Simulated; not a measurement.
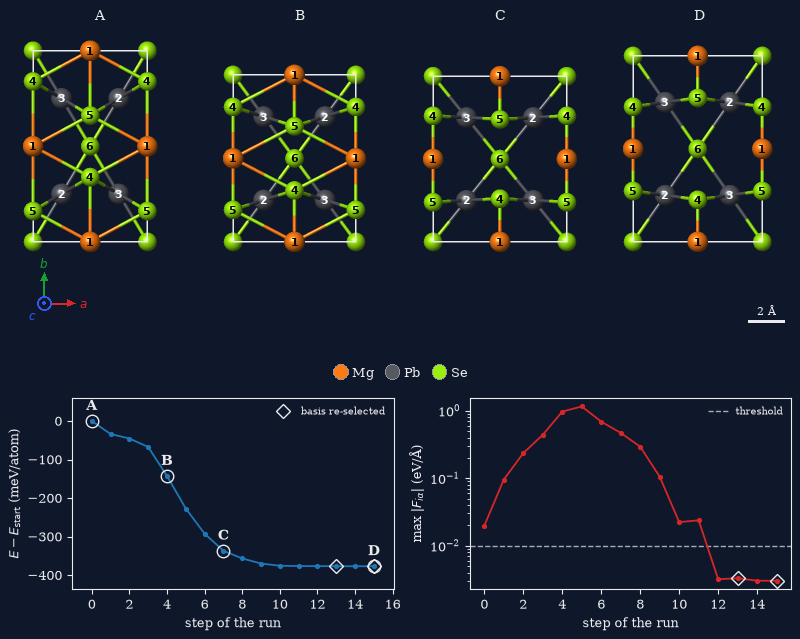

Frames of a relaxation of solid MgPb₂Se₃ (built on the CeAl2Cu3-65 type type), marked on the history of the run. The picture is a ball-and-stick view of the conventional cell (2 times the calculation's cell), seen along the c axis. Lengths and directions refer to the drawn axes.

Theory: DFT, PBEsol, plane waves, PAW.

The input:
```yaml
crystal:
  lattice:
    - [3.24245692, -5.42259668, 0.0]
    - [3.24245692, 5.42259668, 0.0]
    - [0.0, 0.0, 5.07000589]
  atoms:
    - { symbol: Mg, position: [0.5, 0.5, 0.0] }
    - { symbol: Pb, position: [0.0, 0.5, 0.5] }
    - { symbol: Pb, position: [0.5, 0.0, 0.5] }
    - { symbol: Se, position: [0.16106691, 0.83893309, 0.0] }
    - { symbol: Se, position: [0.83893309, 0.16106691, 0.0] }
    - { symbol: Se, position: [0.0, 0.0, 0.5] }
kpoints:
  mp_grid: { grid: [4, 4, 4] }
hamiltonian:
  xc: pbesol
scf:
  occupations: { method: fermi_dirac, width: 0.03 }
relax:
  f_tol: 0.01
  cell: {}
  max_steps: 120
```

Command:
```bash
dft run input.yaml --threads 2 --pin off --max-ram 2211MiB --backend cpu --events-out ev --progress --plain --runs-dir out
```

**What happens along the run?**

The largest moves relative to the cell, 1.19 Å, are those of Se4 and Se5. Se5 goes along +b. Pb and Mg stay in place. Cell: a 6.485 → 7.332 Å (+13.1 %), b 10.845 → 10.550 Å (−2.7 %), c 5.070 → 4.779 Å (−5.7 %). Volume +3.7 %. Near-neighbour distances that change, for instance: Mg1–Se4 3.676 → 2.388 Å, Mg1–Se4 (another image) 3.683 → 4.666 Å, Se4–Se6 3.079 → 3.748 Å, Pb2–Se4 3.160 → 3.022 Å. Bond angles that change, for instance: Pb2–Se4–Pb3 144.5° → 170.5°, Se4–Pb3–Se6 121.7° → 106.2°, Se4–Pb3–Se6 58.3° → 73.8°. The space group stays Cmmm (No. 65). Over 13 accepted moves (15 points after the start) the energy falls by 377 meV per atom. Largest force component: 0.02 eV/Å at the start, 0.003 eV/Å at the end. Pressure: −3.33 GPa at the start and 0.00 GPa at the end. The SCF was repeated twice at an unchanged geometry on a basis and grid sized afresh for the cell, which shifted the energy by 0.3 meV per atom at most. Energy changes below include the shifts from bases selected anew. From step 0 to 4: Se atoms move most (0.29 Å), volume −7.8 %, energy −143 meV per atom. From step 4 to 7: Se atoms move most (0.45 Å), volume +6.6 %, energy −194 meV per atom. From step 7 to 15: Se atoms move most (0.36 Å), volume +5.5 %, energy −40.1 meV per atom.

```tsv
step	E − E(0), meV/atom	largest force component, eV/Å	pressure, GPa	volume, Å³/atom	note
0	0.00	0.0198	-3.33	29.715	
1	-33.85	0.0954	0.31	27.246	
2	-45.44	0.2349	0.79	27.016	
3	-67.43	0.4388	1.12	26.977	
4	-142.72	0.9695	0.89	27.396	
5	-227.10	1.1544	1.16	27.771	
6	-292.40	0.6882	2.35	27.857	
7	-336.67	0.4688	0.76	29.191	
8	-356.57	0.2931	0.49	30.215	
9	-369.73	0.1052	-0.92	31.334	
10	-375.60	0.0224	-0.18	30.871	
11	-376.34	0.0238	0.11	30.746	
12	-376.49	0.0032	-0.01	30.790	
13	-376.77	0.0033	0.01	30.790	same geometry, new basis
14	-376.78	0.0030	0.00	30.806	
15	-376.78	0.0030	0.00	30.806	same geometry, new basis
```

Timing: the PBEsol relaxation behind this (6 atoms in its input) took 71 s (wall time) on 2 threads of Arm Neoverse V2, with a peak memory of 0.55 GiB. The host was shared, and the program was a development build.
